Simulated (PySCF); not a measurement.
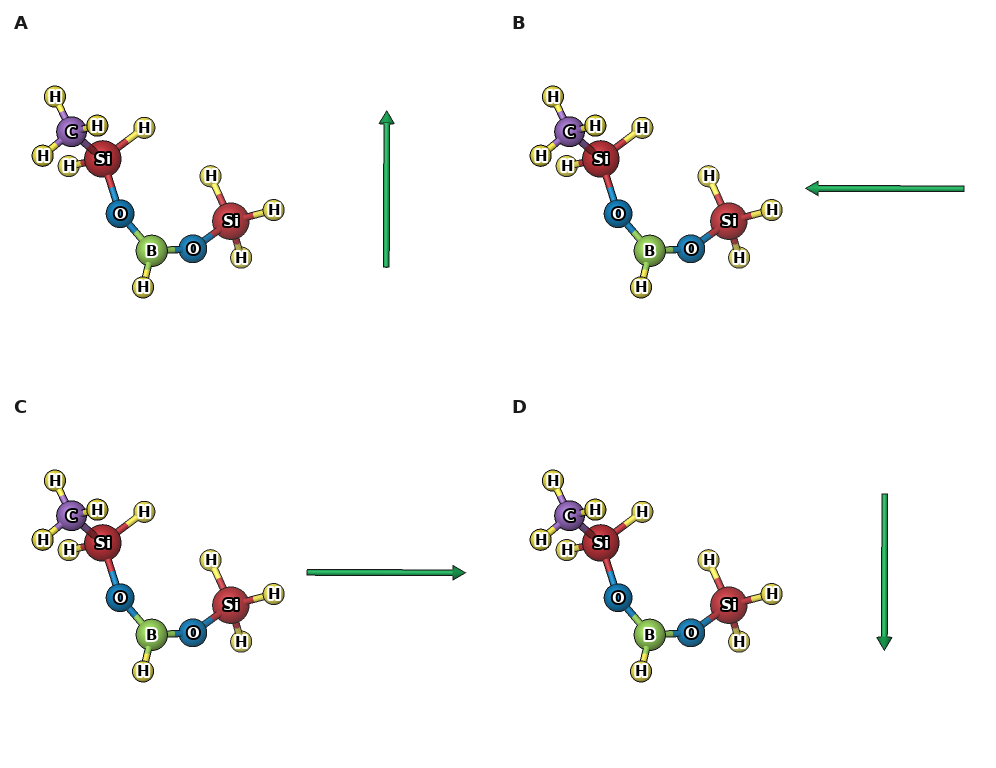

The same molecule four times, each with an arrow. The geometry was computed by an optimisation with GFN2-xTB. No frequency run is at hand to confirm it as a minimum. Properties computed with B3LYP/def2-SVPD, gas phase (PySCF 2.14.0).

Which arrow points along the dipole moment, from the negative to the positive end?

Answer. A. The dipole moment is 1.45 D.

The geometry is semi-empirical. Around B, Si such bond lengths and angles can be off by a tenth of an ångström or more and by several degrees, and values that hang on the shape move with them.

Cost: the TDDFT B3LYP/def2-SVPD run behind this (15 atoms in its input) took 54 s (wall time) on one thread of Arm Neoverse N1, with a peak memory of 0.84 GiB. The host was shared with other jobs.
